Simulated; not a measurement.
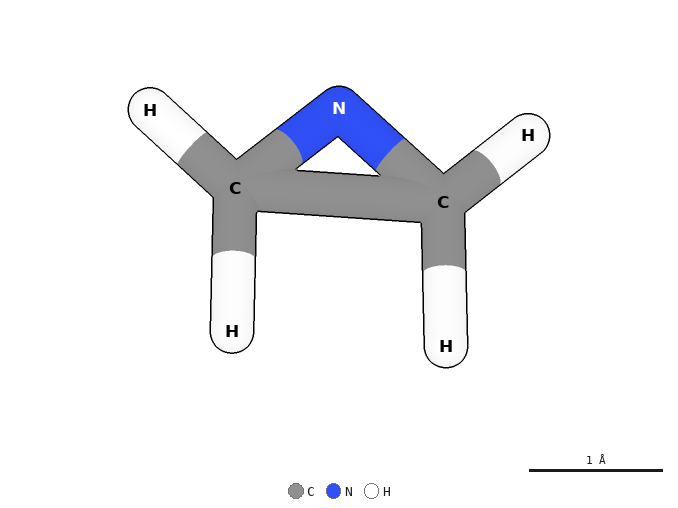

The structure as it stands in the input.

Input file:

```yaml
crystal:
  periodic: [false, false, false]
  atoms:
    - {symbol: C, position_ang: [-0.666336, 0.108571, -0.425037]}
    - {symbol: N, position_ang: [-0.409250, -0.543101, 0.384364]}
    - {symbol: C, position_ang: [0.598784, -0.198240, 0.488475]}
    - {symbol: H, position_ang: [-1.500177, -0.180716, -0.506712]}
    - {symbol: H, position_ang: [-0.067504, 0.935107, -1.021312]}
    - {symbol: H, position_ang: [0.806137, -0.740011, 1.158651]}
    - {symbol: H, position_ang: [1.238346, 0.618390, -0.078430]}
basis:
  gaussian: {orbitals: def2-SVP}
magnetization: {spin_polarized: true, initial_magnetization: 1}
hamiltonian: {xc: pbe, dispersion: d4}
relax: {f_tol: 0.03, max_steps: 250}
```

It was started with:

```sh
dft run in.yaml --threads 2 --pin off --events-out ev --progress --plain --max-ram 4352MiB
```

What the program printed (its end):

```
720 factors; their error is unknown
mean field -3619.66276526 eV, -133.0201531276 hartree, gradient 1.7e-5 eV, S^2 0.765366; 1 other end points of the search recorded, 0 dependent functions left out
the calculation of the forces begins
reference -3619.66278993 eV, -133.0201540344 hartree; 12, 11 occupied and 50, 51 virtual orbitals, 720 factors
Total energy: -3619.74630348 eV, -133.0232231006 hartree
Atom 0 at    -0.944519     0.177923    -0.628093 Å, force     0.000307     0.001158    -0.000940 eV/Å
Atom 1 at    -0.379785    -0.504696     0.356455 Å, force    -0.000487     0.000419     0.000821 eV/Å
Atom 2 at     0.879524    -0.264399     0.689058 Å, force     0.001293     0.000675    -0.000630 eV/Å
Atom 3 at    -1.994712    -0.032732    -0.893932 Å, force     0.000243    -0.000863     0.000249 eV/Å
Atom 4 at    -0.403067     0.963745    -1.206743 Å, force     0.001280    -0.000858     0.001492 eV/Å
Atom 5 at     1.336825    -0.840668     1.511700 Å, force    -0.000629    -0.000589    -0.000220 eV/Å
Atom 6 at     1.505733     0.500827     0.171553 Å, force    -0.002006     0.000059    -0.000772 eV/Å
Dipole moment:     0.140933     0.187303    -0.132270 e Å
```

The calculation behind this (7 atoms in its input) took 8 s on 2 threads of Arm Neoverse V2. The host was shared, and the program was a development build.
